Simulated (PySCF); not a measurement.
# OsO4: NMR shieldings

What do calculations give for the NMR shieldings of OsO4 (`[O]=[Os](=[O])(=[O])=[O]`)?

Programs: PySCF 2.14.0, with routines of our own; each step states its level. All values are computed. Atoms count from 0.

3 further runs of the same task are left out: 3 for a basis unfit for spin-orbit shieldings.

## (1) The starting structure

5 atoms, charge 0, multiplicity 1; geometry from: GFN2-xTB.

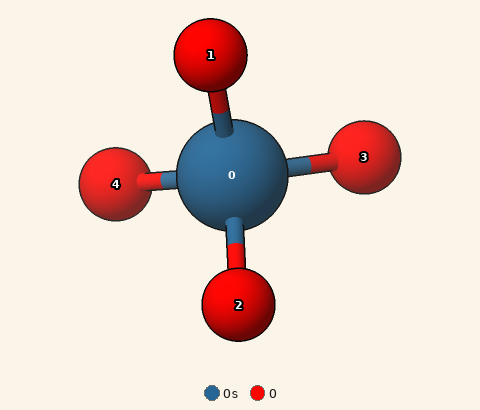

The starting geometry (osmium blue, oxygen red); sticks join atoms by distance alone.

## (2) NMR shieldings: PBE0/x2c-SVPall-2c Os:us-x2c-SVPall-2c, spin-free

What the job is given:

```
{"job": {"xc": "PBE0", "basis": {"default": "x2c-SVPall-2c", "Os": "us-x2c-SVPall-2c"}, "rel": "sf", "kind": "hnmr"}, "charge": 0, "multiplicity": 1}
Os    -0.000110    -0.000030    -0.000090
O      0.010210    -0.017390     1.619170
O      1.523030     0.010080    -0.549290
O     -0.770270     1.325870    -0.520710
O     -0.762860    -1.318520    -0.549070
```

With the program's defaults for keys left out, this is: PBE0/x2c-SVPall-2c Os:us-x2c-SVPall-2c GIAO NMR shielding, spin-free X2C, Gaussian nuclei, gas phase.

Started as:

```sh
$ OMP_NUM_THREADS=1 python heavy_run.py task.json out
```

The driver reads the jobs from task.json and runs them one after another.

What it wrote:

```text
spin-free SCF
coarse grid: 29680 points
cycle   1  E = -17552.7051439620  dE =  2.488e+00  |g| = 3.656e+00  |ddm| = 2.980e+01
cycle   2  E = -17543.2080529692  dE =  9.497e+00  |g| = 8.997e+00  |ddm| = 1.437e+01
cycle   3  E = -17554.7151208985  dE = -1.151e+01  |g| = 1.541e+00  |ddm| = 1.090e+01
cycle   4  E = -17555.0824520165  dE = -3.673e-01  |g| = 2.587e-01  |ddm| = 1.076e+00
cycle   5  E = -17555.0837319599  dE = -1.280e-03  |g| = 1.728e-01  |ddm| = 1.552e-01
cycle   6  E = -17555.0858799756  dE = -2.148e-03  |g| = 1.217e-01  |ddm| = 1.376e-01
cycle   7  E = -17555.0887190428  dE = -2.839e-03  |g| = 6.346e-03  |ddm| = 8.095e-02
cycle   8  E = -17555.0887253261  dE = -6.283e-06  |g| = 3.094e-03  |ddm| = 9.634e-03
final grid: 60608 points
cycle   9  E = -17555.1064571541  dE =  8.551e-06  |g| = 8.976e-03  |ddm| = 9.730e-03
cycle  10  E = -17555.1063467353  dE =  1.104e-04  |g| = 2.681e-02  |ddm| = 2.438e-02
cycle  11  E = -17555.1064695749  dE = -1.228e-04  |g| = 2.246e-03  |ddm| = 1.833e-02
cycle  12  E = -17555.1064704253  dE = -8.504e-07  |g| = 2.634e-04  |ddm| = 1.688e-03
cycle  13  E = -17555.1064704369  dE = -1.153e-08  |g| = 6.894e-05  |ddm| = 2.166e-04
cycle  14  E = -17555.1064704377  dE = -7.858e-10  |g| = 9.433e-06  |ddm| = 5.177e-05
converged SCF energy = -17555.1064704377
check of the scalar solution
cycle   1  E = -17555.1064704376  dE = -1.756e+04  |FDS-SDF| = 3.296e+00
cycle   2  E = -17555.1171224375  dE = -1.065e-02  |FDS-SDF| = 7.357e-03
cycle   3  E = -17555.1171224034  dE =  3.412e-08  |FDS-SDF| = 1.899e-03
cycle   4  E = -17555.1171221175  dE =  2.859e-07  |FDS-SDF| = 2.128e-03
cycle   5  E = -17555.1171227007  dE = -5.831e-07  |FDS-SDF| = 1.691e-04
cycle   6  E = -17555.1171227059  dE = -5.257e-09  |FDS-SDF| = 3.799e-05
converged, E = -17555.1171227059

Field gradients (au) and densities at the nuclei (bohr^-3)
atom        Vxx        Vyy        Vzz        centre      nuclear mean
  0 Os     0.0366     0.7329    -0.7695    1475223.811    1436471.708
  1 O     -0.1439    -0.1446     0.2885        287.554        287.554
  2 O     -0.1436    -0.1443     0.2879        287.554        287.554
  3 O     -0.1436    -0.1443     0.2879        287.554        287.554
  4 O     -0.1435    -0.1439     0.2874        287.554        287.554
without picture change
  0 Os                          -0.5471                   3878515.524

Core orbital energies (eV)
atom   shell        mean    spread
  0 Os 1s       -73777.057   0.000
  0 Os 2s       -12889.591   0.000
  0 Os 3s        -3021.180   0.000
  0 Os 4s         -650.670   0.000
  0 Os 5s         -101.700   0.000
  0 Os 2p       -11266.938   0.298
  0 Os 3p        -2539.978   0.023
  0 Os 4p         -491.196   0.003
  0 Os 5p          -60.435   0.001
  0 Os 3d        -1981.658   0.001
  0 Os 4d         -287.346   0.001
  0 Os 4f          -61.843   0.043

Shielding tensors (ppm)
atom      isotropic    diamagn.    paramagn.     s11        s22        s33       span
  0 Os     -145.32     9244.58    -9389.90    -146.45    -145.55    -143.97       2.48
  1 O      -338.93      397.31     -736.24    -466.84    -275.20    -274.74     192.10
  2 O      -338.80      397.31     -736.11    -466.68    -275.14    -274.60     192.08
  3 O      -338.96      397.31     -736.27    -466.77    -275.19    -274.92     191.85
  4 O      -338.87      397.31     -736.18    -466.61    -275.06    -274.93     191.68
```

Wall time 46 s (1 thread of Arm Neoverse V2, shared host); peak memory 0.87 GiB.

## (3) NMR shieldings: PBE0/x2c-SVPall-2c Os:us-x2c-SVPall-2c in water, spin-free

What the job is given:

```
{"job": {"xc": "PBE0", "basis": {"default": "x2c-SVPall-2c", "Os": "us-x2c-SVPall-2c"}, "rel": "sf", "solvent": "water", "kind": "hnmr"}, "charge": 0, "multiplicity": 1}
Os    -0.000110    -0.000030    -0.000090
O      0.010210    -0.017390     1.619170
O      1.523030     0.010080    -0.549290
O     -0.770270     1.325870    -0.520710
O     -0.762860    -1.318520    -0.549070
```

Method: PBE0/x2c-SVPall-2c Os:us-x2c-SVPall-2c GIAO NMR shielding, spin-free X2C, Gaussian nuclei, IEF-PCM water.

What it wrote:

```text
spin-free SCF
coarse grid: 29680 points
cycle   1  E = -17552.7662095567  dE =  2.427e+00  |g| = 3.614e+00  |ddm| = 2.980e+01
cycle   2  E = -17543.9113331494  dE =  8.855e+00  |g| = 8.757e+00  |ddm| = 1.370e+01
cycle   3  E = -17554.7625711594  dE = -1.085e+01  |g| = 1.443e+00  |ddm| = 1.028e+01
cycle   4  E = -17555.0892044849  dE = -3.266e-01  |g| = 2.318e-01  |ddm| = 1.033e+00
cycle   5  E = -17555.0897766808  dE = -5.722e-04  |g| = 1.532e-01  |ddm| = 1.397e-01
cycle   6  E = -17555.0930002801  dE = -3.224e-03  |g| = 5.791e-02  |ddm| = 9.806e-02
cycle   7  E = -17555.0936373014  dE = -6.370e-04  |g| = 7.129e-03  |ddm| = 4.128e-02
cycle   8  E = -17555.0936466075  dE = -9.306e-06  |g| = 2.214e-03  |ddm| = 9.349e-03
final grid: 60608 points
cycle   9  E = -17555.1113861490  dE =  6.523e-07  |g| = 5.685e-03  |ddm| = 7.235e-03
cycle  10  E = -17555.1113587993  dE =  2.735e-05  |g| = 1.488e-02  |ddm| = 1.447e-02
cycle  11  E = -17555.1113906557  dE = -3.186e-05  |g| = 3.336e-04  |ddm| = 1.038e-02
cycle  12  E = -17555.1113906576  dE = -1.921e-09  |g| = 3.072e-04  |ddm| = 4.302e-04
cycle  13  E = -17555.1113906734  dE = -1.579e-08  |g| = 1.096e-04  |ddm| = 2.654e-04
cycle  14  E = -17555.1113906756  dE = -2.263e-09  |g| = 4.951e-06  |ddm| = 7.465e-05
converged SCF energy = -17555.1113906756
check of the scalar solution
cycle   1  E = -17555.1113906757  dE = -1.756e+04  |FDS-SDF| = 3.296e+00
cycle   2  E = -17555.1220448520  dE = -1.065e-02  |FDS-SDF| = 7.358e-03
cycle   3  E = -17555.1220448296  dE =  2.244e-08  |FDS-SDF| = 1.879e-03
cycle   4  E = -17555.1220445723  dE =  2.573e-07  |FDS-SDF| = 2.062e-03
cycle   5  E = -17555.1220451165  dE = -5.442e-07  |FDS-SDF| = 1.669e-04
cycle   6  E = -17555.1220451208  dE = -4.296e-09  |FDS-SDF| = 3.607e-05
converged, E = -17555.1220451208

Field gradients (au) and densities at the nuclei (bohr^-3)
atom        Vxx        Vyy        Vzz        centre      nuclear mean
  0 Os     0.0360     0.7331    -0.7691    1475223.666    1436471.568
  1 O     -0.1501    -0.1507     0.3009        287.527        287.526
  2 O     -0.1497    -0.1506     0.3003        287.527        287.527
  3 O     -0.1498    -0.1506     0.3003        287.527        287.527
  4 O     -0.1496    -0.1502     0.2998        287.527        287.527
without picture change
  0 Os                          -0.5467                   3878515.132

Core orbital energies (eV)
atom   shell        mean    spread
  0 Os 1s       -73776.853   0.000
  0 Os 2s       -12889.386   0.000
  0 Os 3s        -3020.972   0.000
  0 Os 4s         -650.458   0.000
  0 Os 5s         -101.476   0.000
  0 Os 2p       -11266.732   0.298
  0 Os 3p        -2539.769   0.023
  0 Os 4p         -490.983   0.003
  0 Os 5p          -60.202   0.001
  0 Os 3d        -1981.449   0.001
  0 Os 4d         -287.133   0.002
  0 Os 4f          -61.629   0.044

Shielding tensors (ppm)
atom      isotropic    diamagn.    paramagn.     s11        s22        s33       span
  0 Os     -137.84     9244.00    -9381.85    -138.95    -138.08    -136.50       2.45
  1 O      -337.93      397.84     -735.77    -462.35    -275.97    -275.47     186.88
  2 O      -337.94      397.84     -735.78    -462.34    -276.04    -275.44     186.90
  3 O      -338.13      397.84     -735.97    -462.48    -276.13    -275.78     186.70
  4 O      -338.06      397.85     -735.91    -462.34    -276.00    -275.84     186.51
```

It took 47 s on 1 thread of Arm Neoverse V2, shared host; peak memory 0.88 GiB.

## (4) NMR shieldings: PBE0/x2c-SVPall-2c Os:us-x2c-SVPall-2c in dichloromethane, spin-free

What the job is given:

```
{"job": {"xc": "PBE0", "basis": {"default": "x2c-SVPall-2c", "Os": "us-x2c-SVPall-2c"}, "rel": "sf", "solvent": "dichloromethane", "kind": "hnmr"}, "charge": 0, "multiplicity": 1}
Os    -0.000110    -0.000030    -0.000090
O      0.010210    -0.017390     1.619170
O      1.523030     0.010080    -0.549290
O     -0.770270     1.325870    -0.520710
O     -0.762860    -1.318520    -0.549070
```

Level: PBE0/x2c-SVPall-2c Os:us-x2c-SVPall-2c GIAO NMR shielding, spin-free X2C, Gaussian nuclei, IEF-PCM dichloromethane.

What it wrote:

```text
spin-free SCF
coarse grid: 29680 points
cycle   1  E = -17552.7568674372  dE =  2.436e+00  |g| = 3.620e+00  |ddm| = 2.980e+01
cycle   2  E = -17543.8093601767  dE =  8.948e+00  |g| = 8.792e+00  |ddm| = 1.380e+01
cycle   3  E = -17554.7556141773  dE = -1.095e+01  |g| = 1.458e+00  |ddm| = 1.037e+01
cycle   4  E = -17555.0882004240  dE = -3.326e-01  |g| = 2.354e-01  |ddm| = 1.040e+00
cycle   5  E = -17555.0888647267  dE = -6.643e-04  |g| = 1.557e-01  |ddm| = 1.413e-01
cycle   6  E = -17555.0920745374  dE = -3.210e-03  |g| = 6.417e-02  |ddm| = 1.019e-01
cycle   7  E = -17555.0928601889  dE = -7.857e-04  |g| = 6.984e-03  |ddm| = 4.518e-02
cycle   8  E = -17555.0928690486  dE = -8.860e-06  |g| = 2.267e-03  |ddm| = 9.393e-03
final grid: 60608 points
cycle   9  E = -17555.1106083557  dE =  9.167e-07  |g| = 5.856e-03  |ddm| = 7.402e-03
cycle  10  E = -17555.1105788518  dE =  2.950e-05  |g| = 1.540e-02  |ddm| = 1.496e-02
cycle  11  E = -17555.1106131587  dE = -3.431e-05  |g| = 3.907e-04  |ddm| = 1.074e-02
cycle  12  E = -17555.1106131586  dE =  1.164e-10  |g| = 3.823e-04  |ddm| = 5.171e-04
cycle  13  E = -17555.1106131850  dE = -2.636e-08  |g| = 9.610e-05  |ddm| = 3.044e-04
cycle  14  E = -17555.1106131866  dE = -1.677e-09  |g| = 5.307e-06  |ddm| = 6.627e-05
converged SCF energy = -17555.1106131866
check of the scalar solution
cycle   1  E = -17555.1106131867  dE = -1.756e+04  |FDS-SDF| = 3.296e+00
cycle   2  E = -17555.1212670202  dE = -1.065e-02  |FDS-SDF| = 7.357e-03
cycle   3  E = -17555.1212669958  dE =  2.440e-08  |FDS-SDF| = 1.882e-03
cycle   4  E = -17555.1212667340  dE =  2.618e-07  |FDS-SDF| = 2.072e-03
cycle   5  E = -17555.1212672829  dE = -5.489e-07  |FDS-SDF| = 1.672e-04
cycle   6  E = -17555.1212672867  dE = -3.864e-09  |FDS-SDF| = 3.614e-05
converged, E = -17555.1212672867

Field gradients (au) and densities at the nuclei (bohr^-3)
atom        Vxx        Vyy        Vzz        centre      nuclear mean
  0 Os     0.0361     0.7331    -0.7692    1475223.689    1436471.590
  1 O     -0.1491    -0.1497     0.2989        287.531        287.531
  2 O     -0.1487    -0.1496     0.2983        287.531        287.531
  3 O     -0.1488    -0.1495     0.2983        287.531        287.531
  4 O     -0.1486    -0.1492     0.2978        287.532        287.531
without picture change
  0 Os                          -0.5468                   3878515.193

Core orbital energies (eV)
atom   shell        mean    spread
  0 Os 1s       -73776.878   0.000
  0 Os 2s       -12889.411   0.000
  0 Os 3s        -3020.998   0.000
  0 Os 4s         -650.484   0.000
  0 Os 5s         -101.504   0.000
  0 Os 2p       -11266.758   0.298
  0 Os 3p        -2539.795   0.023
  0 Os 4p         -491.010   0.003
  0 Os 5p          -60.232   0.001
  0 Os 3d        -1981.475   0.001
  0 Os 4d         -287.160   0.002
  0 Os 4f          -61.656   0.044

Shielding tensors (ppm)
atom      isotropic    diamagn.    paramagn.     s11        s22        s33       span
  0 Os     -139.01     9244.09    -9383.11    -140.12    -139.25    -137.67       2.45
  1 O      -338.09      397.76     -735.85    -463.06    -275.86    -275.35     187.71
  2 O      -338.08      397.76     -735.84    -463.02    -275.90    -275.31     187.71
  3 O      -338.27      397.76     -736.03    -463.16    -276.00    -275.66     187.51
  4 O      -338.20      397.76     -735.96    -463.02    -275.87    -275.70     187.32
```

It took 47 s on 1 thread of Arm Neoverse V2, shared host; peak memory 0.92 GiB.

## (5) Shieldings side by side

```tsv
run	Os0	O1	O2	O3	O4	time
step 2, PBE0/x2c-SVPall-2c Os:us-x2c-SVPall-2c, spin-free	-145.3	-338.9	-338.8	-339.0	-338.9	46 s
step 3, PBE0/x2c-SVPall-2c Os:us-x2c-SVPall-2c in water, spin-free	-137.8	-337.9	-337.9	-338.1	-338.1	47 s
step 4, PBE0/x2c-SVPall-2c Os:us-x2c-SVPall-2c in dichloromethane, spin-free	-139.0	-338.1	-338.1	-338.3	-338.2	47 s
```

## (6) Summary of results

```
                                                                                 quantity                                                       value
                   shieldings (step 2, PBE0/x2c-SVPall-2c Os:us-x2c-SVPall-2c, spin-free)  Os0 -145.3, O1 -338.9, O2 -338.8, O3 -339.0, O4 -338.9 ppm
          shieldings (step 3, PBE0/x2c-SVPall-2c Os:us-x2c-SVPall-2c in water, spin-free)  Os0 -137.8, O1 -337.9, O2 -337.9, O3 -338.1, O4 -338.1 ppm
shieldings (step 4, PBE0/x2c-SVPall-2c Os:us-x2c-SVPall-2c in dichloromethane, spin-free)  Os0 -139.0, O1 -338.1, O2 -338.1, O3 -338.3, O4 -338.2 ppm
```

What this shows: Os0 moves most between the runs, by 7 ppm; the labels say what changes from run to run. No run holds spin-orbit coupling, which is large for shieldings at and beside heavy atoms. The geometry comes from tight binding, which is rough for metal atoms, and these values hang on it.
